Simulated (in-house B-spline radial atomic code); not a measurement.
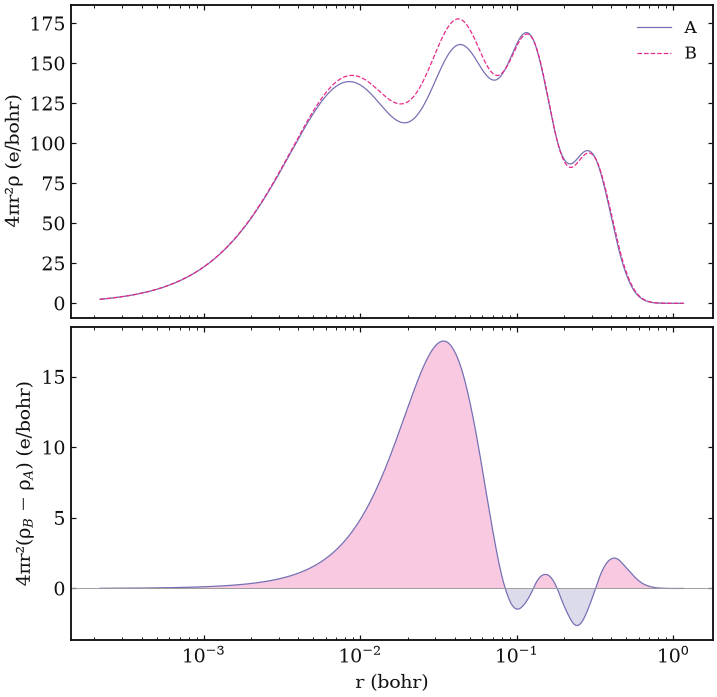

Two charge states of uranium were computed: U⁴²⁺ in [Kr] 4d9 4f5 (4d3/2: 4, 4d5/2: 5, 4f5/2: 2.1429, 4f7/2: 2.8571); U⁴³⁺ in [He] 2s2 2p5 3s2 3p6 3d10 4s2 4p5 4d10 4f5 (2p1/2: 1, 2p3/2: 4, 4p1/2: 2, 4p3/2: 3, 4f5/2: 2.1429, 4f7/2: 2.8571). Computed with an in-house B-spline radial code: Dirac-Hartree-Fock, average of configuration, Fermi nucleus, basis-set limit.

The plot shows both radial densities and the radial density of run B less that of run A; on the logarithmic r axis, areas aren't charges.

### Assign A and B and describe the change of the density.

A is U⁴³⁺ in [He] 2s2 2p5 3s2 3p6 3d10 4s2 4p5 4d10 4f5 (2p1/2: 1, 2p3/2: 4, 4p1/2: 2, 4p3/2: 3, 4f5/2: 2.1429, 4f7/2: 2.8571); B is U⁴²⁺ in [Kr] 4d9 4f5 (4d3/2: 4, 4d5/2: 5, 4f5/2: 2.1429, 4f7/2: 2.8571). B holds 1.3 electrons more than A where the difference is positive (most at r = 0.034 bohr) and 0.26 electrons fewer where it is negative (most at r = 0.24 bohr), a net change of +1. The energy of B less that of A is −23.16 keV.

Cost: of two timed runs behind this, the shorter needed 0.73 s of wall time and the longer 0.75 s, on one thread (processor not recorded).
